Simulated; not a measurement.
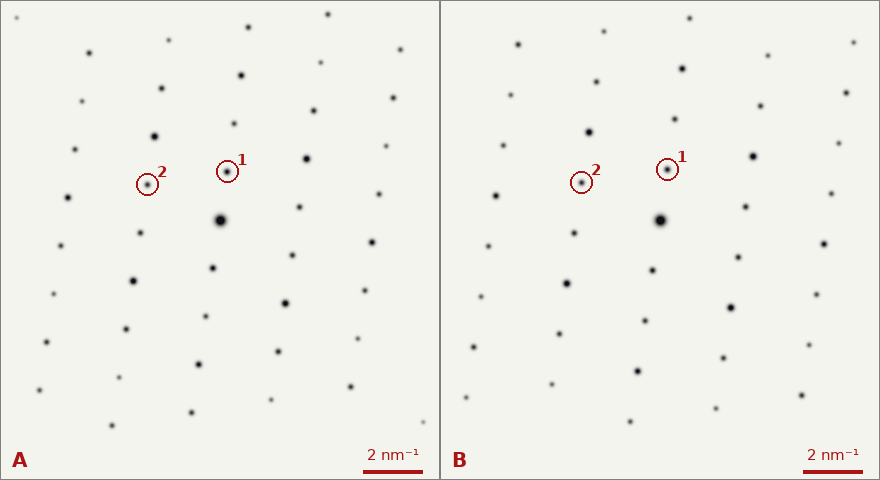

Kinematic electron diffraction patterns (120 kV, B = 0.5 Å², same scale) along [101] of the run's own cell, for the start and the end of one relaxation of Na2Hg with DFT PBE, scalar-relativistic, plane waves, PAW. k mesh 18×18×18. The start is a generated model structure, and the relaxation ends in the nearest stationary point of its symmetry, not necessarily the ground state. Spot 1 is -1 -1 1 and spot 2 is 0 -1 0 in both.

Start structure:

```
Na Hg
1.0
    -1.77531    1.77531    5.77638
     1.77531   -1.77531    5.77638
     1.77531    1.77531   -5.77638
Na Hg
2 1
Cartesian
  0.0000 0.0000 3.9279
  0.0000 0.0000 7.6248
  0.0000 0.0000 0.0000
```

Which pattern belongs to the start structure, and which to the relaxed one?

Answer. B is the start: its cell gives d(1) = 5.776 Å, d(2) = 3.394 Å and an angle of 72.9°. A is the relaxed structure, with d(1) = 6.046 Å (+4.7 %), d(2) = 3.652 Å (+7.6 %) and 72.4°.

Summarise the relaxation behind the change.

Answer. The volume changed by +21.8 % to 29.57 Å³ an atom; with the mean shift removed, the atoms moved by up to 0.15 Å relative to the cell (Na most); the space group stayed I4/mmm (No. 139); the free energy fell by 57 meV an atom. Relaxed cell: a = 6.625 Å, b = 6.625 Å, c = 6.625 Å, α = 146.39°, β = 146.39°, γ = 48.26°.

The PBE cell relaxation behind this (3 atoms in its input) needed 5.7 min of wall time on one thread of Arm Neoverse V1, with a peak memory of 0.92 GiB. The command was `dft run input.yaml --threads 1 --pin off --max-ram 2560MiB --backend cpu --events-out ev --progress --plain --runs-dir out`. The host was shared, so the time is rough. The program was a development build.
